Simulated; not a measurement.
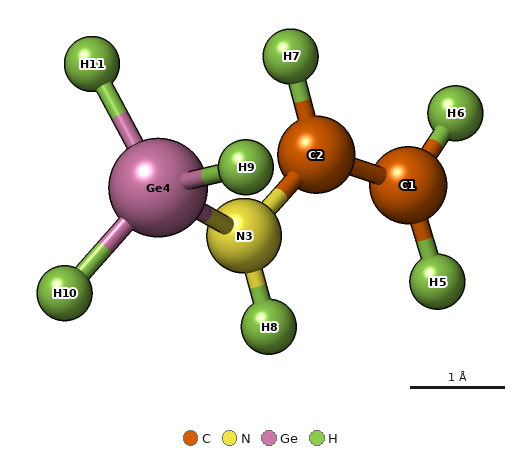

**Figure 1.** The structure (ball-and-stick view, seen at a tilt; atoms are numbered from 1 in the order of the input). Sticks mark near contacts. Bond lengths as drawn: C–C 1.33 Å, C–H 1.08 to 1.09 Å, C–N 1.38 Å, Ge–H 1.53 to 1.54 Å, Ge–N 1.84 Å and H–N 1.01 Å.

# What a change does: single-point calculation on C2H7GeN

System: C2H7GeN, SMILES C=C[NH][GeH3].
Method of the first run: RKS PBE0-D4/def2-TZVPP.

The geometry comes from this level: PBE0-D4/def2-TZVP. Text and figures count atoms from 1; the logs count them from 0 in places.

## Input file, the first run
```yaml
crystal:
  periodic: [false, false, false]
  atoms:
    - {symbol: C, position_ang: [-0.380305, 2.115200, -0.322899]}
    - {symbol: C, position_ang: [-0.448420, 0.852879, 0.102978]}
    - {symbol: N, position_ang: [0.069636, -0.261173, -0.522043]}
    - {symbol: Ge, position_ang: [0.426041, -1.839032, 0.355894]}
    - {symbol: H, position_ang: [0.146791, 2.387856, -1.231006]}
    - {symbol: H, position_ang: [-0.870298, 2.902867, 0.231403]}
    - {symbol: H, position_ang: [-0.987128, 0.629621, 1.021950]}
    - {symbol: H, position_ang: [0.594176, -0.061985, -1.360704]}
    - {symbol: H, position_ang: [1.686147, -1.746427, 1.241563]}
    - {symbol: H, position_ang: [0.626776, -2.903801, -0.730150]}
    - {symbol: H, position_ang: [-0.798115, -2.132903, 1.233815]}
basis:
  gaussian: {orbitals: def2-TZVPP}
hamiltonian: {xc: pbe0, dispersion: d4}
output: {orbitals: {seedname: orbitals}}
```

Command:
```bash
dft run in.yaml --threads 4 --pin off --events-out ev --progress --plain --max-ram 10444MiB
```

Hardware: 4 threads of Arm Neoverse V1, 23 GiB of memory available, shared host.

## Output (the first run)
```
Functional definition: PBE0
  parameter a = 0.25
  parameter kappa = 0.804
  parameter beta = 0.06672455060314922
  exchange = (1 - a)*pbe_x(kappa = kappa, mu = beta*pi^2/3) + a*exact_x
  correlation = pbe_c(beta = beta)
1329 factors; their error is unknown
mean field evaluation 1: about -60177.1162 eV, gradient 6.3e1 eV
mean field evaluation 2: about -60168.7242 eV, gradient 8.5e1 eV
mean field evaluation 4: about -60185.1715 eV, gradient 7.6e0 eV
mean field evaluation 8: about -60185.5801 eV, gradient 4.2e-1 eV
mean field evaluation 16: about -60185.5803 eV, gradient 3.1e-5 eV
mean field -60185.58031839 eV, -2211.7792814494 hartree, gradient 3.1e-5 eV, S^2 0.000000; 0 other end points of the search recorded, 0 dependent functions left out
reference -60185.58035119 eV, -2211.7792826547 hartree; 29, 29 occupied and 210, 210 virtual orbitals, 1329 factors
Total energy: -60185.74998374 eV, -2211.7855165359 hartree
```

For the second run the input was changed thus:
```diff
-  gaussian: {orbitals: def2-TZVPP}
+  gaussian: {orbitals: def2-SVP}
```

Predict how the results change.

The total energy of the second run is 258.8 kcal/mol higher, which measures the change of settings and not a stability. The HOMO goes from −5.92 to −5.81 eV. The LUMO goes from 0.40 to 0.69 eV. The basis functions go from 239 to 109.

## Output (the second run)
```
Functional definition: PBE0
  parameter a = 0.25
  parameter kappa = 0.804
  parameter beta = 0.06672455060314922
  exchange = (1 - a)*pbe_x(kappa = kappa, mu = beta*pi^2/3) + a*exact_x
  correlation = pbe_c(beta = beta)
1111 factors; integrals over basis functions are off by at most 1.4e-3 eV
mean field evaluation 1: about -60168.2326 eV, gradient 5.1e1 eV
mean field evaluation 2: about -60164.1630 eV, gradient 6.6e1 eV
mean field evaluation 4: about -60174.1896 eV, gradient 4.5e0 eV
mean field evaluation 8: about -60174.3581 eV, gradient 3.0e-1 eV
mean field evaluation 16: about -60174.3583 eV, gradient 3.3e-5 eV
mean field -60174.35829587 eV, -2211.3668797283 hartree, gradient 3.3e-5 eV, S^2 0.000000; 0 other end points of the search recorded, 0 dependent functions left out
reference -60174.35832452 eV, -2211.3668807811 hartree; 29, 29 occupied and 80, 80 virtual orbitals, 1111 factors
Total energy: -60174.52795707 eV, -2211.3731146623 hartree
```

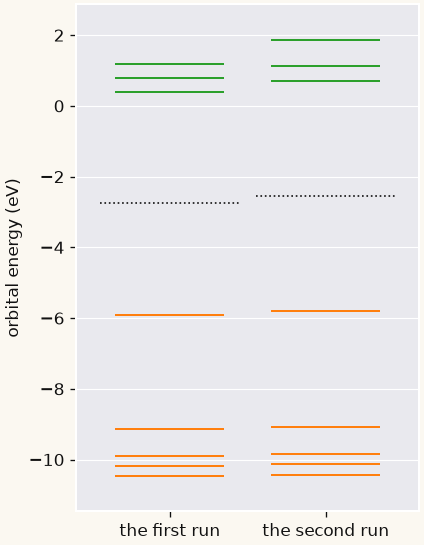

**Figure 2.** The five highest filled and three lowest empty orbital energies of the two runs; the dotted lines part filled from empty levels. The HOMO–LUMO gap is 6.33 eV in the first run and 6.50 eV in the second run.

## The two runs side by side

```csv
quantity,the first run,the second run
outcome,converged,converged
total energy (hartree),−2211.785517,−2211.373115
HOMO (eV),−5.92,−5.81
LUMO (eV),0.40,0.69
basis functions,239,109
wall time (shared host),2.6 s,1.1 s
```
